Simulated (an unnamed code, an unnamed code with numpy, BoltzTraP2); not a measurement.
# YRhN2 (invented, alpha-NaFeO2 type): |S| of holes against n = N_ionised, fitted and tested on a withheld row

System: YRhN2 (invented, alpha-NaFeO2 type), 1 Y, 1 Rh and 2 N in the cell, space group R-3m. Cell as run: a = 5.050, b = 5.050, c = 5.050 Å, angles 38.5, 38.5, 38.5°, 4 atoms. From the study “What limits the mobility in YRhN2 (invented, alpha-NaFeO2 type)”.

Method: DFT PBEsol, scalar-relativistic, plane waves, PAW (unnamed code). Settings shared by all rows: cutoff 420 eV. The relaxation-time mobilities include in-scattering, computed again from the inputs after a first pass without it. The continuum model cannot tell whether a carrier traps itself on a few atoms, as holes do in many halides and oxides. Two models stand side by side: the polaron model dresses the carrier and counts polar modes alone, while the relaxation-time model keeps the bare mass and adds acoustic and impurity scattering, so their mobilities need not agree. Hellwarth's formula also reads low where kT is well under the phonon energy, by about 3kT/2ħω. These are closed-form models on parabolic, isotropic bands, good for trends.

Parabolic valleys; elastic rates added, polar scattering with in-scattering (Rode's ladder).

Computed values, one withheld:

```csv
n = N_ionised (cm⁻³),|S| of holes (μV/K)
1.000e15,1128
1.000e16,?
1.000e17,735
1.000e18,545
1.000e19,361
1.000e20,177
```

Choose a law, fit it, and give the withheld |S| of holes (n = N_ionised = 1.000e16 cm⁻³).

**Law.** For a non-degenerate semiconductor the Seebeck coefficient moves by (k/e) ln 10 = 198 μV/K for each decade of carriers, a straight line in log10 n. Only rows with |S| over 200 μV/K (a picked bound, near the onset of degeneracy) and past any maximum of |S| are used. In symbols, S = c0 + c1 log10 n, with |S| of holes in μV/K.

**Fit.** Least squares on 4 rows: the means are 17.25 for log10 n and 692.25 for the value; the sums about the means are Sxx = 8.75 and Sxy = -1681.25. So c1 = Sxy/Sxx = -192.14 and c0 = 692.25 − c1 × 17.25 = 4006.71.

```csv
n = N_ionised (cm⁻³),log10 n,computed,fit,computed − fit
1.000e15,15,1128,1124.6,3.4
1.000e17,17,735,740.3,-5.3
1.000e18,18,545,548.2,-3.2
1.000e19,19,361,356.1,4.9
```

The slope is -192 μV/K a decade, 97 % of the non-degenerate 198.

**Prediction.** At n = N_ionised = 1.000e16 cm⁻³, log10 n = 16, so the law predicts 932.5 μV/K. The computed value is 931 μV/K, 1.5 below the prediction (0.2 % of it). The row lies between fitted rows, so this is an interpolation. The miss is smaller than the rms residual of the fit, 4.3.

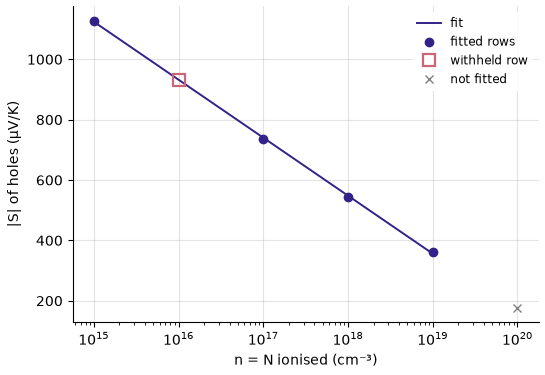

The rows, the fitted law and the withheld row.

Wall times in the study that this comes from, which may hold more runs than are used here (PBEsol, YRhN2, 4 atoms), all on 2 threads of Intel Xeon Platinum 8375C at 2.90GHz (Ice Lake), shared host:

| program | run | k-mesh | cutoff | dense mesh | runs | wall time |
| --- | --- | --- | --- | --- | --- | --- |
| unnamed code | SCF | 6×6×6 | 420 eV | – | 1 | 0.96 s |
| unnamed code | cell relaxation | 9×9×9 | 420 eV | – | 3 | 4.9 to 17 s each |
| unnamed code | SCF, dense-mesh levels and bands, from a saved state | 9×9×9 | 420 eV | 18×18×18 | 1 | 10 s |
| unnamed code | SCF and states at listed k-points, from a saved state | 9×9×9 | 420 eV | – | 3 | 3.6 to 6.2 s each |
| BoltzTraP2 | BoltzTraP2 interpolation and integration | – | – | 18×18×18 | 1 | 6.4 s |
| unnamed code | relaxation of atoms and states at listed k-points | 9×9×9 | 420 eV | – | 6 | 2.8 to 11 s each |
| unnamed code | DFPT phonons | 9×9×9 | 420 eV | – | 1 | 2.3 min |

[Launcher and loader lines and one remark on files are left out of these logs.]

[Logs are printed without paths, hosts, clocks, repeated set-up lines and the standing remarks that a program may print on its own settings, such as how far it seeks lower states.]

[Hosts, paths, dates, database ids (printed as entryN), source tags and the programs' standing remarks are cut or masked in the printed files.]
